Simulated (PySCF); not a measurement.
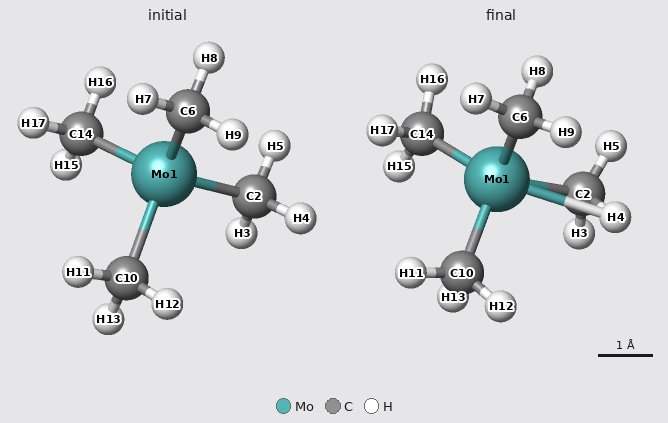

The structure of C4H12Mo before (left) and after (right) a relaxation, at one scale.

Style: ball-and-stick. Shown from a free direction.

The start comes from GFN2-xTB. Its atoms were then displaced at random by about 0.03 Å.

The calculation used PBE0-D3(BJ)/def2-SVP geometry optimisation, gas phase (PySCF). 

**Summarise the run.**

The energy falls by 18.2 kcal/mol in 9 geometry steps. The largest move after the best rigid fit is that of H13, 0.49 Å. Largest moves by element: H 0.49 Å, C 0.13 Å, Mo 0.10 Å. Near-neighbour distances that change, for instance: Mo1–H13 2.930 → 2.367 Å, Mo1–H4 2.754 → 2.378 Å, Mo1–C10 2.220 → 2.056 Å, Mo1–C14 2.119 → 2.057 Å. Bond angles that change, for instance: Mo1–C10–H13 116.6° → 91.6°, Mo1–C6–H8 111.6° → 92.4°, Mo1–C2–H4 110.3° → 92.2°.

Timing: the PBE0-D3(BJ)/def2-SVP geometry optimisation behind this (17 atoms in its input) took 1.8 min of wall time on one thread of Arm Neoverse V2, with a peak memory of 0.59 GiB. The host was shared with other jobs, which can slow a run.
